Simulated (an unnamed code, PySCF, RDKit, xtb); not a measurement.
# C2H4FLiSi: a search for the lowest isomer, part 3 of 3

Only the formula C2H4FLiSi is given. Aim: find the structure of lowest free energy at 298.15 K, then its properties.

xtb, the unnamed code and PySCF; isolated molecules. Earlier steps stand in the parts before.

## (14) Frequencies after a tight-binding relaxation (GFN2-xTB)

The input, start.xyz:

```xyz
9
c887b
C      0.038177    -0.722115    -1.638714
C     -0.980819    -0.904122    -0.744773
F      0.618759     0.834382     0.738177
Li     1.419050     0.517827    -0.876787
Si    -0.850149    -0.015335     0.860413
H     -0.131696    -1.297001    -2.571766
H     -1.865550    -1.546634    -0.931376
H     -0.679958    -0.824861     2.105635
H     -1.847728     1.057456     1.158456
```

Run with:

```console
xtb start.xyz --gfn 2 --ohess tight
```

Standard output, shortened:

```text
[...]
         ::                     SUMMARY                     ::
         :::::::::::::::::::::::::::::::::::::::::::::::::::::
         :: total energy             -13.045397907130 Eh    ::
         :: gradient norm              0.000148427230 Eh/a0 ::
         :: HOMO-LUMO gap              2.936703684485 eV    ::
         ::.................................................::
         :: SCC energy               -13.171820967943 Eh    ::
         :: -> isotropic ES            0.048726994833 Eh    ::
         :: -> anisotropic ES          0.005226162025 Eh    ::
         :: -> anisotropic XC          0.001568822278 Eh    ::
         :: -> dispersion             -0.005095455327 Eh    ::
         :: repulsion energy           0.126423060813 Eh    ::
         :: add. restraining           0.000000000000 Eh    ::
         :: total charge              -0.000000000000 e     ::
         :::::::::::::::::::::::::::::::::::::::::::::::::::::
[...]
          | TOTAL ENERGY              -13.045397907138 Eh   |
          | TOTAL ENTHALPY            -12.988746225162 Eh   |
          | TOTAL FREE ENERGY         -13.025909275557 Eh   |
          | GRADIENT NORM               0.000148417837 Eh/α |
[...]
```

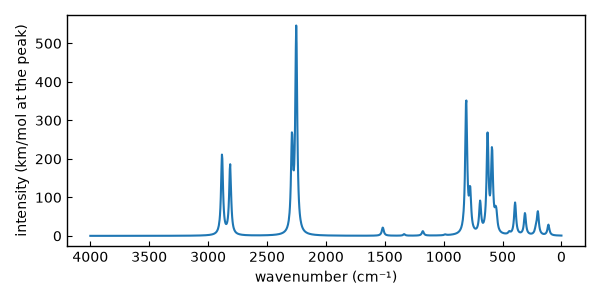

Harmonic infrared spectrum, unscaled, lines broadened by 10 cm⁻¹.

## (15) Electronic excitations (TD-CAM-B3LYP/def2-SVPD)

An in-house driver calls PySCF's response routines at TD-CAM-B3LYP/def2-SVPD; it has no typed input.

Standard output:

```text
coarse grid: 8440 points
cycle   1  E = -475.0713178054  dE =  1.977e-01  |g| = 6.066e-01  |ddm| = 3.406e+00
cycle   2  E = -475.0426691344  dE =  2.865e-02  |g| = 7.557e-01  |ddm| = 1.448e+00
cycle   3  E = -475.1591095692  dE = -1.164e-01  |g| = 5.466e-02  |ddm| = 6.771e-01
cycle   4  E = -475.1596593845  dE = -5.498e-04  |g| = 3.286e-02  |ddm| = 1.098e-01
cycle   5  E = -475.1599418362  dE = -2.825e-04  |g| = 3.860e-03  |ddm| = 3.756e-02
cycle   6  E = -475.1599496088  dE = -7.773e-06  |g| = 1.391e-03  |ddm| = 1.018e-02
final grid: 78288 points
cycle   7  E = -475.2083415022  dE = -1.011e-04  |g| = 7.322e-03  |ddm| = 5.702e-02
cycle   8  E = -475.2083411757  dE =  3.264e-07  |g| = 7.693e-03  |ddm| = 1.234e-02
cycle   9  E = -475.2083512806  dE = -1.010e-05  |g| = 8.451e-04  |ddm| = 5.855e-03
cycle  10  E = -475.2083513934  dE = -1.127e-07  |g| = 3.091e-04  |ddm| = 9.519e-04
cycle  11  E = -475.2083514189  dE = -2.549e-08  |g| = 8.777e-05  |ddm| = 4.356e-04
cycle  12  E = -475.2083514214  dE = -2.592e-09  |g| = 2.189e-05  |ddm| = 1.547e-04
cycle  13  E = -475.2083514216  dE = -1.697e-10  |g| = 1.134e-05  |ddm| = 4.494e-05
converged SCF energy = -475.2083514216

Static polarisability (au): isotropic 62.403, principal 50.718 57.058 79.431

Singlet excitations
state   eV       nm        f      main configurations
  1   4.2090    294.6   0.05246   H->L 0.93
  2   4.2619    290.9   0.02181   H->L+1 0.58, H->L+5 0.40
  3   5.1410    241.2   0.02493   H->L+2 0.87
  4   5.4032    229.5   0.01159   H-1->L 0.79, H-1->L+2 0.10
  5   5.5281    224.3   0.02087   H->L+5 0.53, H->L+1 0.37
  6   5.7228    216.6   0.00203   H->L+3 0.92
  7   6.0760    204.1   0.00153   H-1->L+2 0.66, H-1->L 0.15, H-1->L+4 0.11
  8   6.1106    202.9   0.00817   H->L+4 0.73, H->L+6 0.14

Triplet excitations (Tamm-Dancoff, eV): 3.4024 3.9718 4.1046
```

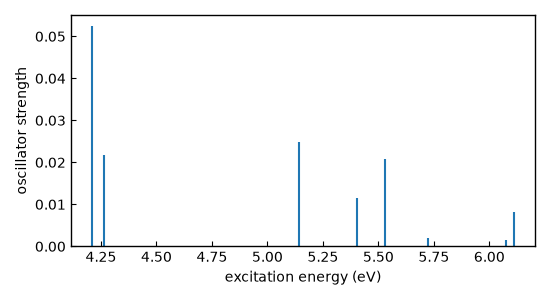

Vertical excitations as sticks.

The roots found:

```
excited state  energy (eV)  strength
            1        4.209    0.0525
            2        4.262    0.0218
            3        5.141    0.0249
            4        5.403    0.0116
            5        5.528    0.0209
            6        5.723    0.0020
            7        6.076    0.0015
            8        6.111    0.0082
```

## (16) NMR shieldings (GIAO PBE0/pcSseg-1)

An in-house driver calls PySCF's response routines at GIAO PBE0/pcSseg-1; it has no typed input.

Standard output:

```text
coarse grid: 8440 points
cycle   1  E = -475.0234016126  dE =  2.207e-01  |g| = 6.587e-01  |ddm| = 2.592e+00
cycle   2  E = -474.9084185300  dE =  1.150e-01  |g| = 9.800e-01  |ddm| = 1.512e+00
cycle   3  E = -475.1197934707  dE = -2.114e-01  |g| = 7.515e-02  |ddm| = 9.675e-01
cycle   4  E = -475.1204187304  dE = -6.253e-04  |g| = 5.791e-02  |ddm| = 9.839e-02
cycle   5  E = -475.1212927028  dE = -8.740e-04  |g| = 6.127e-03  |ddm| = 5.016e-02
cycle   6  E = -475.1212980888  dE = -5.386e-06  |g| = 2.760e-03  |ddm| = 6.219e-03
final grid: 78288 points
cycle   7  E = -475.1347807273  dE = -1.096e-04  |g| = 1.137e-02  |ddm| = 2.672e-02
cycle   8  E = -475.1347664967  dE =  1.423e-05  |g| = 1.500e-02  |ddm| = 1.604e-02
cycle   9  E = -475.1348012047  dE = -3.471e-05  |g| = 9.008e-04  |ddm| = 8.926e-03
cycle  10  E = -475.1348013028  dE = -9.817e-08  |g| = 3.980e-04  |ddm| = 1.010e-03
cycle  11  E = -475.1348013414  dE = -3.857e-08  |g| = 1.028e-04  |ddm| = 4.209e-04
cycle  12  E = -475.1348013435  dE = -2.046e-09  |g| = 4.891e-05  |ddm| = 1.047e-04
cycle  13  E = -475.1348013441  dE = -6.183e-10  |g| = 1.017e-05  |ddm| = 5.339e-05
converged SCF energy = -475.1348013441

GIAO shielding tensors (ppm)
atom      isotropic    diamagn.    paramagn.     s11        s22        s33       span
  0 C      -51.499     249.841    -301.341   -265.249    -91.200    201.952    467.201
  1 C       46.657     259.919    -213.262    -71.774     71.670    140.074    211.848
  2 F      412.914     472.888     -59.973    354.175    428.905    455.663    101.487
  3 Li      88.704     100.618     -11.915     79.048     90.983     96.080     17.032
  4 Si     340.996     877.186    -536.189    271.476    332.240    419.273    147.798
  5 H       21.348      29.231      -7.883     12.216     25.517     26.312     14.096
  6 H       24.076      29.128      -5.052     22.506     23.339     26.383      3.877
  7 H       25.689      27.967      -2.278     22.947     24.155     29.966      7.019
  8 H       25.689      27.906      -2.218     22.946     24.154     29.966      7.019
```

Isotropic shieldings (absolute, not shifts):

```
atoms  shielding (ppm)
   C1            -51.5
   C2             46.7
   F3            412.9
  Li4             88.7
  Si5            341.0
   H6            21.35
   H7            24.08
   H8            25.69
   H9            25.69
```

## (17) The cation at the same geometry (PBE0/def2-TZVPD)

The input, input.yaml:

```yaml
crystal:
  periodic: [false, false, false]
  atoms:
    - symbol: C
      position_ang: [0.038177, -0.722115, -1.638714]
    - symbol: C
      position_ang: [-0.980819, -0.904122, -0.744773]
    - symbol: F
      position_ang: [0.618759, 0.834382, 0.738177]
    - symbol: Li
      position_ang: [1.419050, 0.517827, -0.876787]
    - symbol: Si
      position_ang: [-0.850149, -0.015335, 0.860413]
    - symbol: H
      position_ang: [-0.131696, -1.297001, -2.571766]
    - symbol: H
      position_ang: [-1.865550, -1.546634, -0.931376]
    - symbol: H
      position_ang: [-0.679958, -0.824861, 2.105635]
    - symbol: H
      position_ang: [-1.847728, 1.057456, 1.158456]
basis:
  gaussian:
    orbitals: def2-TZVPD
total_charge: 1
magnetization:
  spin_polarized: true
  initial_magnetization: 1
hamiltonian:
  xc: pbe0
```

Run with:

```console
dft run input.yaml --threads 1 --pin off --max-ram 2610MiB --events-out events.jsonl --progress --plain --runs-dir runs
```

Standard output, shortened:

```text
Warning: RAYON_NUM_THREADS=1 ignored (pool sized by the plan → 1); use --threads N
[... 2 set-up lines as earlier in the session ...]
[...]
1210 factors; their error is unknown
[...]
mean field -12924.46562316 eV, -474.9653511338 hartree, gradient 6.0e-5 eV, S^2 0.767556; 2 other end points of the search recorded, 0 dependent functions left out
reference -12924.46566190 eV, -474.9653525573 hartree; 21, 20 occupied and 189, 190 virtual orbitals, 1210 factors
Total energy: -12924.46566190 eV, -474.9653525573 hartree
```

It took 24 s on 1 thread of Arm Neoverse V1, shared host; peak memory 0.57 GiB.

Difference from the parent: 7.76 eV.

## (18) The anion at the same geometry (PBE0/def2-TZVPD)

Edit input.yaml of step 17 so:

```diff
@@ -24,3 +24,3 @@
     orbitals: def2-TZVPD
-total_charge: 1
+total_charge: -1
 magnetization:
@@ -30 +30,3 @@
   xc: pbe0
+scf:
+  lower_state_search: "off"
```

Run with:

```console
dft run input.yaml --threads 1 --pin off --max-ram 2610MiB --events-out events.jsonl --progress --plain --runs-dir runs
```

Standard output, shortened:

```text
Warning: RAYON_NUM_THREADS=1 ignored (pool sized by the plan → 1); use --threads N
[... 2 set-up lines as earlier in the session ...]
[...]
1210 factors; their error is unknown
[...]
mean field -12932.17850127 eV, -475.2487941764 hartree, gradient 7.0e-6 eV, S^2 0.750116; 0 other end points of the search recorded, 0 dependent functions left out
reference -12932.17855883 eV, -475.2487962917 hartree; 22, 21 occupied and 188, 189 virtual orbitals, 1210 factors
Total energy: -12932.17855883 eV, -475.2487962917 hartree
Checks for a lower state left out: stability, starts, cluster_reference, orbital_swaps, neighbouring_geometries, increment
```

Wall time 13 s (1 thread of Arm Neoverse V1, shared host); peak memory 0.52 GiB.

Parent less the species with the added electron: -0.05 eV. The extra electron isn't bound at this geometry, so the number measures the basis, not the molecule.

## (19) The triplet at the same geometry (PBE0/def2-TZVPD)

Edit input.yaml of step 18 so:

```diff
@@ -22,11 +22,4 @@
 basis:
-  gaussian:
-    orbitals: def2-TZVPD
-total_charge: -1
-magnetization:
-  spin_polarized: true
-  initial_magnetization: 1
-hamiltonian:
-  xc: pbe0
-scf:
-  lower_state_search: "off"
+  gaussian: {orbitals: def2-TZVPD}
+magnetization: {spin_polarized: true, initial_magnetization: 2}
+hamiltonian: {xc: pbe0}
```

Run with:

```console
dft run input.yaml --threads 1 --pin off --max-ram 2610MiB --events-out events.jsonl --progress --plain --runs-dir runs
```

Standard output, shortened:

```text
Warning: RAYON_NUM_THREADS=1 ignored (pool sized by the plan → 1); use --threads N
[... 2 set-up lines as earlier in the session ...]
[...]
1210 factors; their error is unknown
[...]
mean field -12928.92284237 eV, -475.1291509185 hartree, gradient 6.7e-6 eV, S^2 2.006931; 7 other end points of the search recorded, 0 dependent functions left out
reference -12928.92290749 eV, -475.1291533116 hartree; 22, 20 occupied and 188, 190 virtual orbitals, 1210 factors
Total energy: -12928.92290749 eV, -475.1291533116 hartree
```

Run time: 66 s. Hardware: 1 thread of Arm Neoverse V1, shared host; peak memory 0.8 GiB.

It lies 3.30 eV above the singlet.

## (20) Stability of the closed-shell solution (PBE0/def2-SVP)

The input, calc.py:

```python
# C2H4FLiSi
from pyscf import gto, dft

mol = gto.M(
    atom=[
    ('C', (0.038177, -0.722115, -1.638714)),
    ('C', (-0.980819, -0.904122, -0.744773)),
    ('F', (0.618759, 0.834382, 0.738177)),
    ('Li', (1.419050, 0.517827, -0.876787)),
    ('Si', (-0.850149, -0.015335, 0.860413)),
    ('H', (-0.131696, -1.297001, -2.571766)),
    ('H', (-1.865550, -1.546634, -0.931376)),
    ('H', (-0.679958, -0.824861, 2.105635)),
    ('H', (-1.847728, 1.057456, 1.158456)),
],
    verbose=3,
    charge=0,
    max_memory=1860,
    basis='def2-svp',
)

myscf = dft.RKS(mol)
myscf.xc = 'pbe0'
myscf = myscf.density_fit(auxbasis='def2-universal-jkfit')
myscf.max_cycle = 100
myscf.grids.level = 3
myscf.kernel()
if not myscf.converged:
    myscf = myscf.newton().run(myscf.mo_coeff, myscf.mo_occ)

energy = myscf.e_tot
print('E = %.10f Eh' % energy)
mo_i, mo_e, stable_i, stable_e = myscf.stability(internal=True, external=True, return_status=True)
print('stable: internal', stable_i, 'external', stable_e)
```

Run with:

```console
OMP_NUM_THREADS=1 python calc.py
```

Standard output:

```text
converged SCF energy = -474.933631911318
E = -474.9336319113 Eh
<class 'pyscf.df.df_jk.DFRKS'> wavefunction is stable in the internal stability analysis
<class 'pyscf.df.df_jk.DFRKS'> wavefunction is stable in the real -> complex stability analysis
<class 'pyscf.df.df_jk.DFRKS'> wavefunction is stable in the RHF/RKS -> UHF/UKS stability analysis
stable: internal True external True
```

## (21) Results

What follows sums up all 3 parts.

```
                                                     quantity                                                                     value
                                       lowest structure found                                    [Li]1[CH][CH][SiH2][F]1 ‡, singlet, Cs
                                                next finalist              [CH2][C]1[Li][F][SiH2]1 ‡, singlet, 1.1 kcal/mol higher in G
                    share at equilibrium, among the finalists                                                                    86.1 %
                                                       funnel  78 starts, 67 minima at GFN2-xTB, 20 screening runs, 6 relaxed, 3 ranked
harmonic wavenumbers, lowest and highest (r2SCAN-D4/def2-SVP)                                                         123 and 3022 cm⁻¹
                          rotational constants, same geometry                                               0.222, 0.1544, 0.09406 cm⁻¹
                              dipole moment (PBE0/def2-TZVPD)                                                                    3.14 D
                                HOMO energy (PBE0/def2-TZVPD)                                                                  -5.70 eV
                                LUMO energy (PBE0/def2-TZVPD)                                                                  -0.68 eV
                              HOMO–LUMO gap (PBE0/def2-TZVPD)                                                                   5.01 eV
                   lowest excitation (TD-CAM-B3LYP/def2-SVPD)                                                       4.21 eV (f = 0.052)
          lowest triplet excitation, same level, Tamm-Dancoff                                                                   3.40 eV
                                   vertical ionisation energy                                                                   7.76 eV
                                   vertical electron affinity                        -0.05 eV (unbound: the value depends on the basis)
                                vertical triplet less singlet                                                                  +3.30 eV
```

The lowest structure found is `[Li]1[CH][CH][SiH2][F]1` ‡. Its margin of 1.1 kcal/mol is inside the likely error of CCSD(T)/def2-SVP + MP2/def2-TZVPP - MP2/def2-SVP with harmonic terms (about 1.5 kcal/mol), so the order of the first two is not settled. HF/STO-3G, r2SCAN-D4/def2-SVP, r2SCAN-D4/def2-SVP, relaxed, HF/def2-SVP and MP2/def2-SVP already put its bonding pattern lowest among the structures in one piece; GFN2-xTB favours the singlet [CH][C]1[LiH][F][SiH2]1 ‡ (c866, not a finalist). 2 minima inside the window were never screened. Lowest found is not proven lowest: the search is finite, and each finalist counts with one conformer. Patterns outside the rules of the enumeration were met only by chance. Bonds to the alkali or alkaline-earth atom are largely ionic, and its place along soft bends is ill-defined. The lowest isomer need not be the one that is made and kept in a bottle, which depends on barriers.

‡ marks the bonded skeleton alone, with all bonds drawn single: no Lewis structure was assigned that passes a check against the bond lengths.
